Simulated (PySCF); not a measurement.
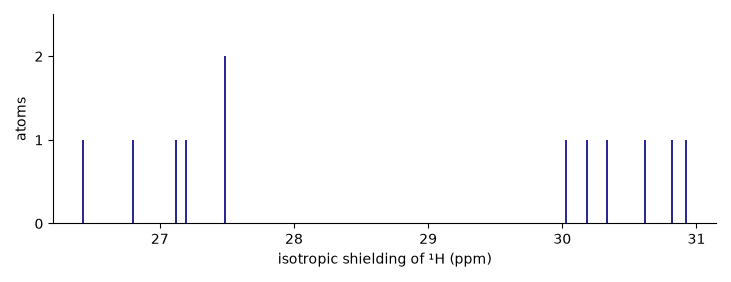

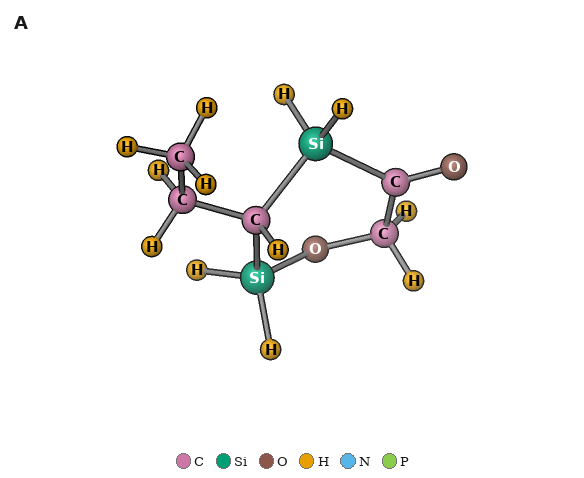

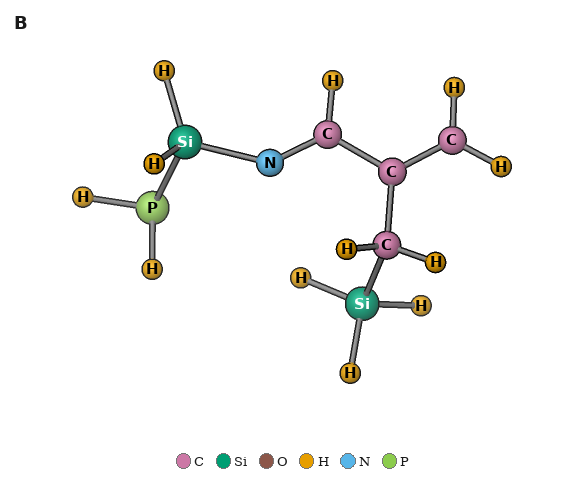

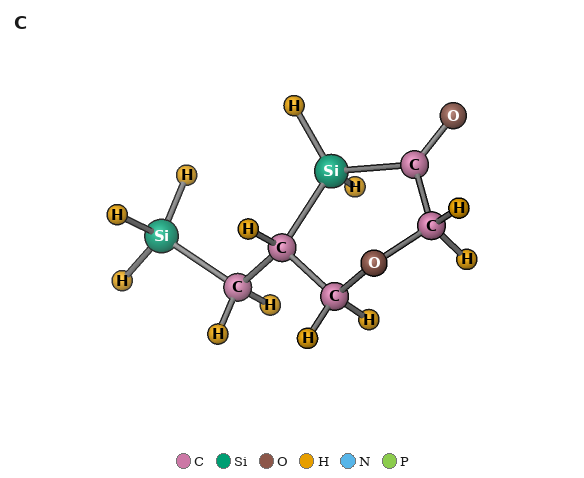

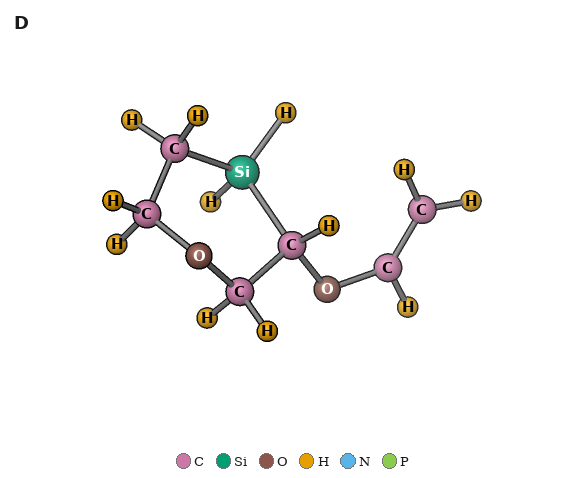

The sticks are computed shieldings of one of the molecules, for one fixed geometry (GFN2-xTB) with near-equal lines merged to their mean. Low shielding means a high chemical shift. Method: GIAO PBE0/pcSseg-1 NMR shielding, non-relativistic, gas phase (PySCF 2.14.0).

Which molecule gives this pattern?

Answer. A, `CC[C@H]1[SiH2]OCC(=O)[SiH2]1`. Its 12 H atoms give lines at 26.43, 26.80, 27.12, 27.20, 27.49 (2 atoms), 30.02, 30.19, 30.33, 30.62, 30.82, 30.92 ppm.

The geometry is semi-empirical. Around P, Si such bond lengths and angles can be off by a tenth of an ångström or more and by several degrees, and values that hang on the shape move with them.

Timing: 4 timed runs behind this (PBE0/pcSseg-1 NMR shielding; inputs of 20 to 21 atoms) took 83 to 97 s of wall time each, on one thread of Arm Neoverse N1. The hosts were shared, so the times are rough.
